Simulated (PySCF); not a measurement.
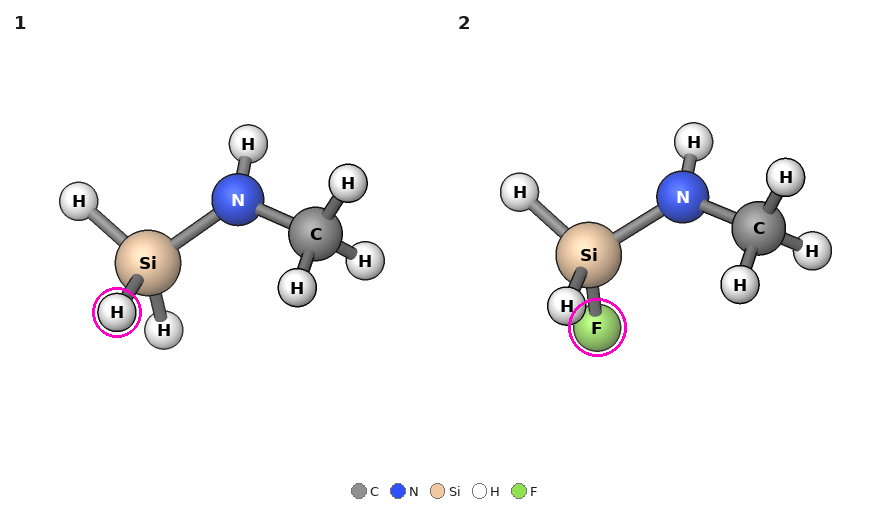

2 molecules with one skeleton, seen from the same side and at one scale; the atom that differs is circled. Charge 0, singlet. Computed geometries: PBE0-D3(BJ)/def2-SVP optimisations, one conformation each. Properties computed with PySCF 2.14.0.

One atom differs, called X below: H in panel 1, F in panel 2. Their formulas are CH7NSi (`CN[SiH3]`), CH6FNSi (`CN[SiH2]F`).

Question: In which is the dipole moment larger (CAM-B3LYP/pcSseg-2)?

Answer: In panel 2 (X = F).

Question: In which is the HOMO–LUMO gap larger (CAM-B3LYP/pcSseg-2)?

Answer: In panel 2 (X = F).

Give the values. With PBE0-D3(BJ)/def2-SVP: length of X–Si (Å), angle N–Si–X (°). With CAM-B3LYP/pcSseg-2: dipole moment (D), HOMO energy (Kohn–Sham orbital) (eV), HOMO–LUMO gap (eV), GIAO shielding of the Si bonded to X (ppm). With PBE0/6-31G: Hirshfeld charge of X (e).

```csv
quantity,1 (H),2 (F),2 − 1
length of X–Si (Å),1.496,1.632,+0.136
angle N–Si–X (°),108.8,114.2,+5.4
dipole moment (D),1.16,2.22,+1.06
HOMO energy (Kohn–Sham orbital) (eV),−8.18,−8.79,−0.61
HOMO–LUMO gap (eV),9.18,9.86,+0.68
GIAO shielding of the Si bonded to X (ppm),385.2,356.7,−28.5
Hirshfeld charge of X (e),−0.08,−0.26,−0.18
```

Wall times with 10 atoms in the input: PBE0/6-31G NMR shielding (2 runs), 2.7 to 3.7 s each; CAM-B3LYP/pcSseg-2 NMR shielding (2 runs), 18 to 26 s each; PBE0-D3(BJ)/def2-SVP geometry optimisation (2 runs), 10 to 56 s each. They ran on one thread of Arm Neoverse V1 or Arm Neoverse V2. This isn't a like-for-like benchmark. The hosts were shared with other jobs.
